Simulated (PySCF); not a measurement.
**NMR shielding calculation, with input and output: GeH2Br2**

GeH2Br2 (13769-36-3), SMILES [Br][GeH2][Br], computed with GIAO PBE0/pcSseg-1 NMR shielding, non-relativistic, gas phase (PySCF 2.14.0).

The geometry comes from this level: PBE0-D3(BJ)/ma-def2-SVP. Figures and captions count atoms from 1; the log counts them from 0 in places.

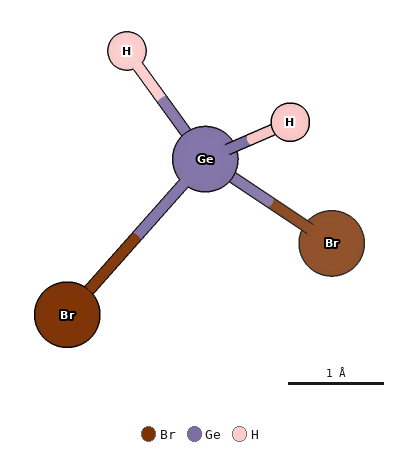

**Figure 1.** The structure as given in the input (ball-and-stick view, seen at a tilt). Sticks mark near contacts.

**The input**
```
{"job": {"kind": "nmr", "xc": "PBE0", "basis": "pcSseg-1", "pop": false}, "charge": 0, "multiplicity": 1}
Br    -1.761371     1.286703    -0.067805
Ge    -0.013431    -0.208504     0.030569
Br     1.941578     0.948454    -0.333504
H      0.034670    -0.799911     1.441017
H     -0.185199    -1.221748    -1.104035
```

The first line tells a small driver script what to run in PySCF; the rest is the geometry in Å.

Hardware: 1 CPU thread, shared host.

Run as:
```bash
OMP_NUM_THREADS=1 python <driver script> task.json out
```

**Log**
```
coarse grid: 27024 points
cycle   1  E = -7224.8867762604  dE = -2.912e+00  |g| = 1.299e+00  |ddm| = 2.453e+00
cycle   2  E = -7224.8486664581  dE =  3.811e-02  |g| = 1.066e+00  |ddm| = 1.175e+00
cycle   3  E = -7224.9570049712  dE = -1.083e-01  |g| = 2.952e-01  |ddm| = 8.848e-01
cycle   4  E = -7224.9690311917  dE = -1.203e-02  |g| = 5.847e-02  |ddm| = 2.471e-01
cycle   5  E = -7224.9693581406  dE = -3.269e-04  |g| = 6.573e-03  |ddm| = 4.774e-02
cycle   6  E = -7224.9693683348  dE = -1.019e-05  |g| = 1.585e-03  |ddm| = 1.082e-02
cycle   7  E = -7224.9693692326  dE = -8.978e-07  |g| = 1.845e-04  |ddm| = 2.403e-03
final grid: 49936 points
cycle   8  E = -7224.9693113454  dE = -5.369e-08  |g| = 1.763e-04  |ddm| = 7.106e-04
cycle   9  E = -7224.9693113431  dE =  2.243e-09  |g| = 2.074e-04  |ddm| = 3.922e-04
cycle  10  E = -7224.9693113544  dE = -1.129e-08  |g| = 3.888e-05  |ddm| = 2.192e-04
cycle  11  E = -7224.9693113546  dE = -1.992e-10  |g| = 3.841e-06  |ddm| = 3.094e-05
```

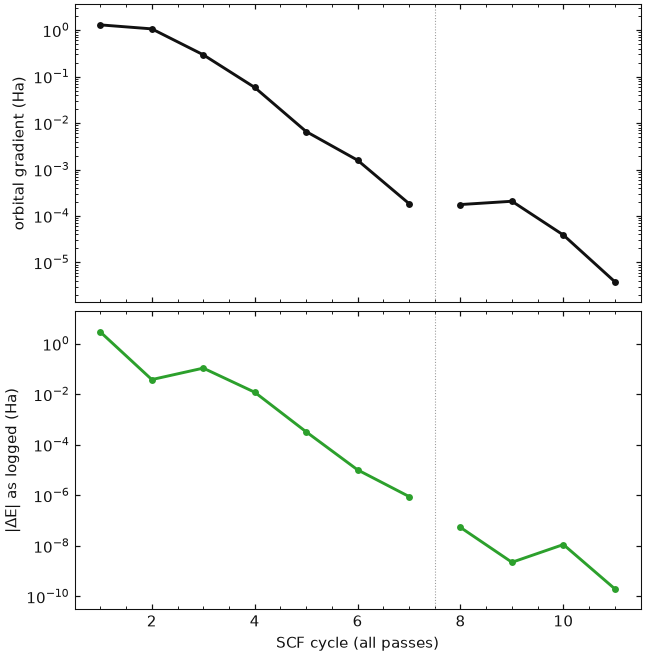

**Figure 2.** Convergence of the self-consistent field: orbital gradient and size of the energy change against the SCF cycle. The dotted line marks the change from a coarse to the final integration grid. The first 7 cycles use a coarse grid, the final grid takes over at cycle 8, and the field converges after 11 cycles in all.

```
converged SCF energy = -7224.9693113546

GIAO shielding tensors (ppm)
atom      isotropic    diamagn.    paramagn.     s11        s22        s33       span
  0 Br    2525.274    3123.235    -597.961   2156.714   2557.873   2861.234    704.519
  1 Ge    1278.179    2753.156   -1474.976   1100.638   1344.857   1389.043    288.405
  2 Br    2526.538    3123.245    -596.707   2158.892   2559.503   2861.218    702.326
  3 H       24.861      26.024      -1.163     16.979     20.575     37.028     20.049
  4 H       24.853      26.012      -1.159     16.975     20.576     37.007     20.033
```

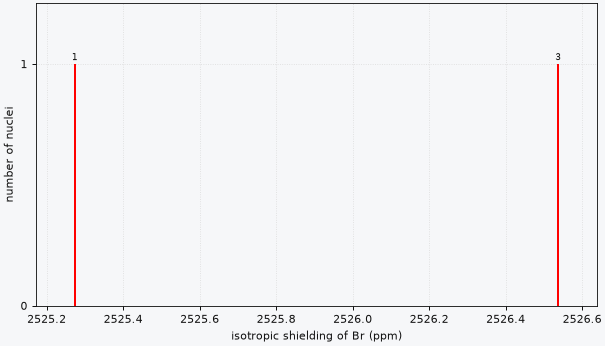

**Figure 3.** Isotropic shieldings of the bromine nuclei in this fixed geometry, labelled by atom number; shielding grows to the right, so chemical shift grows to the left. The least shielded is Br1 (2525.3 ppm), the most shielded Br3 (2526.5 ppm).

**Results in brief**

```csv
quantity,value
outcome,converged
total energy,−7224.969311 hartree
HOMO,−8.49 eV
LUMO,−1.21 eV
dipole moment,1.89 D
"isotropic shielding, Br",2525.3 to 2526.5 ppm
"isotropic shielding, Ge",1278.2 ppm
"isotropic shielding, H",24.9 ppm
wall time,13 s
peak memory,0.79 GiB
```

**Remarks**

Spin–orbit coupling is left out, which matters for the heavy atoms.

Hardware: one thread of Intel Xeon Platinum 8259CL. The machine was shared with other jobs.
